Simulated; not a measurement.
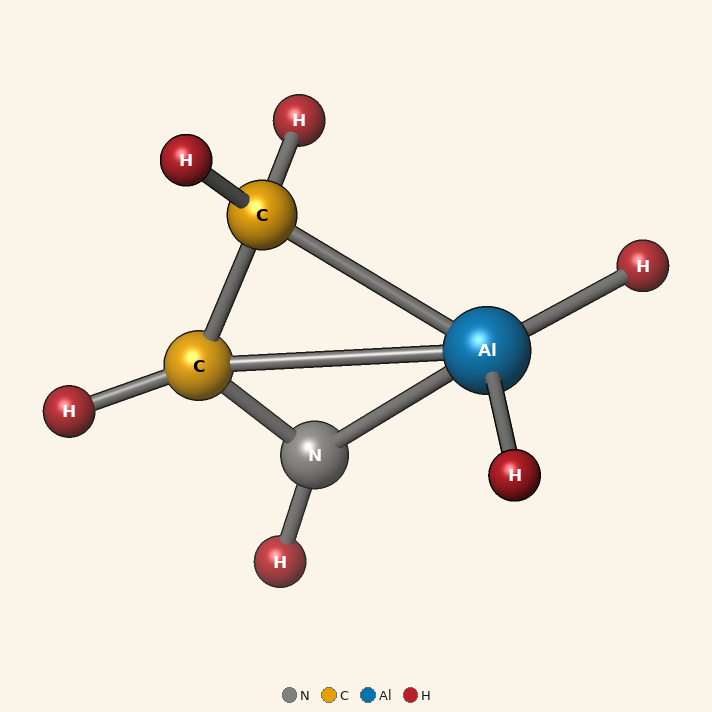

The picture shows the input geometry.

Input file:

```yaml
crystal:
  periodic: [false, false, false]
  atoms:
    - {symbol: N, position_ang: [-1.214756, 0.267314, -0.076958]}
    - {symbol: C, position_ang: [-0.415540, -0.311087, -0.922709]}
    - {symbol: C, position_ang: [0.818687, -0.761061, -0.335831]}
    - {symbol: Al, position_ang: [0.324294, 0.674724, 1.090914]}
    - {symbol: H, position_ang: [-2.110864, 0.596311, -0.406160]}
    - {symbol: H, position_ang: [-0.636248, -0.329806, -1.995456]}
    - {symbol: H, position_ang: [0.667091, -1.628114, 0.312622]}
    - {symbol: H, position_ang: [1.658944, -0.908621, -1.004745]}
    - {symbol: H, position_ang: [0.207717, 0.192644, 2.603668]}
    - {symbol: H, position_ang: [0.783675, 2.156499, 0.737557]}
basis:
  gaussian: {orbitals: "6-31G*"}
magnetization: {spin_polarized: true, initial_magnetization: 0}
hamiltonian: {xc: {name: revPBE}, dispersion: d3bj}
md: {timestep: 1 fs, n_steps: 30, ensemble: nvt_nose_hoover, temperature: 500, initial_velocities: maxwell_boltzmann, seed: 942}
```

It was started with:

```sh
dft run in.yaml --threads 2 --pin off --events-out ev --progress --plain --max-ram 4352MiB
```

Output (its end):

```
mean field -10255.12029348 eV, -376.8687196153 hartree, gradient 2.4e-5 eV, S^2 0.000000; 1 other end points of the search recorded, 0 dependent functions left out
the calculation of the forces begins
reference -10255.12034650 eV, -376.8687215636 hartree; 19, 19 occupied and 57, 57 virtual orbitals, 982 factors
md step    30: t =    30.00 fs  T =   291.0 K  F+E_penalty+E_count = -10255.57864423 eV  E_kin = 0.300954 eV  conserved = -10255.28771417 eV  (31 SCF iters, 3 dispersion substeps)
Total energy: -10255.57869724 eV, -376.8855656427 hartree
Atom 0 at    -1.310369     0.274726    -0.161547 Å, force     1.525616    -0.886290    -1.803463 eV/Å
Atom 1 at    -0.496226    -0.365263    -1.017480 Å, force     0.534364     0.591419     3.840875 eV/Å
Atom 2 at     0.810591    -0.737729    -0.287977 Å, force    -0.691073     0.742062    -0.261387 eV/Å
Atom 3 at     0.413878     0.683670     1.166115 Å, force    -0.585359    -0.221771    -0.446194 eV/Å
Atom 4 at    -2.182645     0.528551    -0.630136 Å, force    -0.558274     0.297683     0.241236 eV/Å
Atom 5 at    -0.757929    -0.559612    -2.038755 Å, force    -0.252444    -0.147761    -1.085248 eV/Å
Atom 6 at     0.806606    -1.781655     0.079226 Å, force    -0.046866     0.090760    -0.146727 eV/Å
Atom 7 at     1.727215    -0.526205    -0.851461 Å, force     0.067290    -0.313996    -0.438760 eV/Å
Atom 8 at     0.149968     0.236324     2.702390 Å, force     0.045149     0.139508    -0.097192 eV/Å
Atom 9 at     0.815696     2.206576     0.707783 Å, force    -0.038403    -0.291614     0.196860 eV/Å
Dipole moment:    -0.297404    -0.275646    -0.649994 e Å
```

Self-consistency was reached.

Run time: the calculation behind this (10 atoms in its input) took 34 s on 2 threads of Intel Xeon 6975P-C. The host was shared with other jobs. The program was a development build.
